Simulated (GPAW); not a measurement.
**Calculation of the molecule and its ions of C₂H₃OSi (charge −1) (part 1 of 2)**

System: C₂H₃OSi, charge −1.
Method: PBE/real-space grid, scalar-relativistic datasets (GPAW 26.7.0).

The geometry comes from this level: GFN2-xTB.

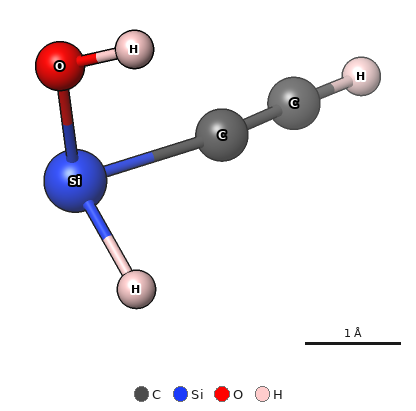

**Figure 1.** The structure as given in the input (ball-and-stick view, seen at a tilt).

### Key numbers

| quantity | value |
| --- | --- |
| outcome | converged |
| ionisation energy | 1.83 eV |
| hardware | 1 thread of AMD EPYC 7571, 12 GiB of memory available, shared host |
| wall time | 8.3 min |
| peak memory | 2.1 GiB |

### Input (ipea.py)
```python
from ase.io import read
from gpaw import GPAW

mol = read('molecule.xyz')
mol.center(vacuum=5.5)

energies = {}
for name, charge, unpaired in [('start', -1, 0), ('oxidised', 0, 1)]:
    mol.set_initial_magnetic_moments([unpaired / len(mol)] * len(mol))
    dft = GPAW(mode='fd',
               h=0.18,
               xc='PBE',
               charge=charge,
               occupations={'name': 'fermi-dirac', 'width': 0.0, 'fixmagmom': unpaired > 0},
               maxiter=100,
               symmetry='off',
               txt='-')
    mol.calc = dft
    energies[name] = mol.get_potential_energy()
    print(f'{name:10} {energies[name]:12.5f} eV')

ip = energies['oxidised'] - energies['start']
print(f'Vertical IP: {ip:.3f} eV')
```

### File molecule.xyz
```
7

C      0.278280    -1.900130     0.555930
C      0.051020    -0.720690     0.409490
Si    -0.812320     0.943300     0.315570
O     -0.622890     1.433570    -1.308500
H      0.532100    -2.924350     0.678900
H      0.301610     1.764520     1.003210
H      0.272210     1.403770    -1.654600
```

Command:
```bash
python3 -u ipea.py | tee ipea.out
```

### Output
```
__  _  _
 | _ |_)|_||  |
 |__||  | ||/\| - 26.7.0

units:  Angstrom and eV
cores:  1
OpenMP: False

Versions:
  Python: 3.12.14
  ASE:    3.29.0
  Numpy:  2.5.5
  Scipy:  1.18.1
  Libxc:  7.0.0

        _gpaw.cpython-312-x86_64-linux-gnu.so

Input parameters:
  mode=FD(),
  charge=-1,
  h=0.18,
  maxiter=100,
  occupations=Occupations(name='fermi-dirac', width=0.0, fixmagmom=False),
  symmetry=Symmetry(point_group=False, time_reversal=False),
  xc=XC(name='PBE')

Diagonalizing LCAO Hamiltonian
Converting LCAO to fd mode
           .-----------------------------.
          /|                             |
         / |                             |
        /  |                             |
       /   |                             |
      /    |                             |
     /     |                             |
    /      |                             |
   /       |                             |
  /        |                             |
 *         |            H                |
 |         |                             |
 |         |        Si                   |
 |         |         C                   |
 |         |         H H                 |
 |         |                             |
 |         |                             |
 |         .-----------------------------.
 |        /                             /
 |       /                             /
 |      /                             /
 |     /                             /
 |    /                             /
 |   /                             /
 |  /                             /
 | /                             /
 |/                             /
 *-----------------------------*

Atoms  # Å, Bohr magnetons
|   | symbol |        x |         y |        z |    initial magnetic moments |
|---|--------|----------|-----------|----------|-----------------------------|
| 0 |      C | 6.590600 |  6.524220 | 7.710530 | ( 0.0000,  0.0000,  0.0000) |
| 1 |      C | 6.363340 |  7.703660 | 7.564090 | ( 0.0000,  0.0000,  0.0000) |
| 2 |     Si | 5.500000 |  9.367650 | 7.470170 | ( 0.0000,  0.0000,  0.0000) |
| 3 |      O | 5.689430 |  9.857920 | 5.846100 | ( 0.0000,  0.0000,  0.0000) |
| 4 |      H | 6.844420 |  5.500000 | 7.833500 | ( 0.0000,  0.0000,  0.0000) |
| 5 |      H | 6.613930 | 10.188870 | 8.157810 | ( 0.0000,  0.0000,  0.0000) |
| 6 |      H | 6.584530 |  9.828120 | 5.500000 | ( 0.0000,  0.0000,  0.0000) |

Unit cell  # Å
| periodic |         x |         y |         z |   lengths |    angles |
|----------|-----------|-----------|-----------|-----------|-----------|
|       no | 12.344420 |  0.000000 |  0.000000 | 12.344420 | 90.000000 |
|       no |  0.000000 | 15.688870 |  0.000000 | 15.688870 | 90.000000 |
|       no |  0.000000 |  0.000000 | 13.657810 | 13.657810 | 90.000000 |

Number of symmetries: 1
Symmetry operations  # r_c * U_cc + t_c -> r_c
|   | kind |            matrix            |
|---|------|------------------------------|
| 0 |  E   |  1, 0, 0,  0, 1, 0,  0, 0, 1 |

BZ-sampling:
  Number of BZ points: 1
  Number of IBZ points: 1

  Monkhorst-Pack size: [1, 1, 1]
  Monkhorst-Pack shift: [0, 0, 0]

K-points  # in reciprocal-cell coordinates
|   |                                coordinates |     weight |
|---|--------------------------------------------|------------|
| 0 | (  0.00000000,   0.00000000,   0.00000000) | 1.00000000 |

Uniform wave function grid shape: (np.int64(67), np.int64(87), np.int64(75))
Spin-components: 1 (collinear spins)
Bands:           18
Projectors:      29
Spin-degeneracy: 2
Datatype:        float64

  Storage: CPU
  Wave functions: 62_953_200 bytes (62_953_200 per core)

Parallelization:
  kpt:    1
  domain: 1
  band:   1

Density:
  Valence electrons: 21.0
  Components: 1
  Grid points: [68 88 76]
  Charge: -1.0  # |e|

Potential:
  Grid points: [68 88 76]

species:
  C:
    name:    Carbon
    Z:       6.0
    valence: 4
    core:    2
    charge:  0.0  # [|e|]
    file:    C.PBE.gz
    compensation charges:
      type: gauss
      rc: 0.20  # [Å]
      lmax: 2
    cutoffs:
      filter: 1.14  # [Å]
      core: 1.14  # [Å]
    projectors
    | kind |    occ | energy [eV] | rcut [Å] |
    |------|--------|-------------|----------|
    |   2s |  2.000 |     -13.751 |    0.635 |
    |   2p |  2.000 |      -5.284 |    0.635 |
    |    s |        |      13.461 |    0.635 |
    |    p |        |      21.927 |    0.635 |
    |    d |        |       0.000 |    0.635 |

    Using partial waves for C as LCAO basis

  Si:
    name:    Silicon
    Z:       14.0
    valence: 4
    core:    10
    charge:  0.0  # [|e|]
    file:    Si.PBE.gz
    compensation charges:
      type: gauss
      rc: 0.33  # [Å]
      lmax: 2
    cutoffs:
      filter: 1.86  # [Å]
      core: 2.06  # [Å]
    projectors
    | kind |    occ | energy [eV] | rcut [Å] |
    |------|--------|-------------|----------|
    |   3s |  2.000 |     -10.812 |    1.058 |
    |   3p |  2.000 |      -4.081 |    1.058 |
    |    s |        |      16.399 |    1.058 |
    |    p |        |      23.130 |    1.058 |
    |    d |        |       0.000 |    1.058 |

    Using partial waves for Si as LCAO basis

  O:
    name:    Oxygen
    Z:       8.0
    valence: 6
    core:    2
    charge:  0.0  # [|e|]
    file:    O.PBE.gz
    compensation charges:
      type: gauss
      rc: 0.21  # [Å]
      lmax: 2
    cutoffs:
      filter: 1.17  # [Å]
      core: 0.83  # [Å]
    projectors
    | kind |    occ | energy [eV] | rcut [Å] |
    |------|--------|-------------|----------|
    |   2s |  2.000 |     -23.961 |    0.688 |
    |   2p |  4.000 |      -9.029 |    0.598 |
    |    s |        |       3.251 |    0.688 |
    |    p |        |      18.182 |    0.598 |
    |    d |        |       0.000 |    0.619 |

    Using partial waves for O as LCAO basis

  H:
    name:    Hydrogen
    Z:       1.0
    valence: 1
    core:    0
    charge:  0.0  # [|e|]
    file:    H.PBE.gz
    compensation charges:
      type: gauss
      rc: 0.15  # [Å]
      lmax: 2
    cutoffs:
      filter: 0.85  # [Å]
      core: 0.53  # [Å]
    projectors
    | kind |    occ | energy [eV] | rcut [Å] |
    |------|--------|-------------|----------|
    |   1s |  1.000 |      -6.494 |    0.476 |
    |    s |        |      20.717 |    0.476 |
    |    p |        |       0.000 |    0.476 |

    Using partial waves for H as LCAO basis

Reference energy: -12019.923269  # eV

eigensolver:
  PPCG
  Converge bands: occupied
  niter=2

density mixing:
  MSR1-Mixer
  Pratt-step length: 0.05
  Maximum mixing coefficient: 0.75
  Old densities: 10
  SVD Regularization: 0.005
  Good broyden scale: 1.0
  Trust region scale: 1.0
  Backstep threshold: 4.0
  History deletion threshold: 6.0
  Fourier metric: weight=20.0, sigma=0.015

occupation numbers:
  # Zero width

FastPoissonSolver using
    Stencil: 6*3+1=19 point O(h^6) finite-difference Laplacian
    FFT axes: []
    FST axes: [np.int64(0), np.int64(2), np.int64(1)]

xc functional:
  name: PBE with 2 nearest neighbor stencil
interpolation: tri-quintic # 5. degree polynomial

Initialization done in: 16.468 s

convergence criteria:
- Maximum [total energy] change in last 3 cyles: 0.0005 eV / valence electron
- Maximum integral of absolute [dens]ity change: 0.0001 electrons / valence electron
- Maximum integral of absolute [eigenst]ate change: 4e-08 eV^2 / valence electron
maximum number of iterations: 100

SCF iterations
|iter     |     time |      energy | eigst |  dens |
|---------|----------|-------------|-------|-------|
|iter:   1| 00:00:22 |  -42.061607 | +1.17 |       |
|iter:   2| 00:00:31 |  -41.731248 | -0.06 | -0.72 |
|iter:   3| 00:00:40 |  -39.959266 | +0.54 | -0.76 |
|iter:   4| 00:00:48 |  -39.933251 | +0.16 | -1.32 |
|iter:   5| 00:00:57 |  -39.906992 | -0.81 | -1.56 |
|iter:   6| 00:01:07 |  -39.909726 | -1.55 | -1.85 |
|iter:   7| 00:01:16 |  -39.909740c| -2.31 | -2.36 |
|iter:   8| 00:01:25 |  -39.909887c| -2.68 | -2.67 |
|iter:   9| 00:01:35 |  -39.909934c| -3.28 | -3.06 |
|iter:  10| 00:01:43 |  -39.909953c| -3.83 | -3.58 |
|iter:  11| 00:01:52 |  -39.909961c| -4.30 | -3.90 |
|iter:  12| 00:02:01 |  -39.909964c| -4.65 | -4.19c|
|iter:  13| 00:02:10 |  -39.909965c| -5.07 | -4.50c|
|iter:  14| 00:02:19 |  -39.909965c| -5.41 | -4.66c|
|iter:  15| 00:02:29 |  -39.909965c| -5.85 | -5.00c|
|iter:  16| 00:02:39 |  -39.909966c| -6.20 | -5.33c|
|iter:  17| 00:02:48 |  -39.909966c| -6.59 | -5.32c|
|iter:  18| 00:02:57 |  -39.909966c| -6.94 | -5.32c|
|iter:  19| 00:03:06 |  -39.909966c| -7.34 | -5.63c|
|iter:  20| 00:03:12 |  -39.909966c| -7.41c| -5.93c|

Converged in 20 steps
SCF loop duration: 175.224 s (8.761 s/step)
Energy contributions relative to reference atoms: (reference = -12019.923269)

Energy contributions:
  Kinetic:          47.490943
  Coulomb:         -46.388285
  Zero:              0.637051
  External:          0.000000
  Xc:              -41.649676
  Entropy:           0.000000
  Spinorbit:         0.000000
  ----------------------------
  Free energy:     -39.909966
  Extrapolated:    -39.909966

dipole moment: (-5.400214, -9.077207, -7.497473)  # |e|*Ang
```
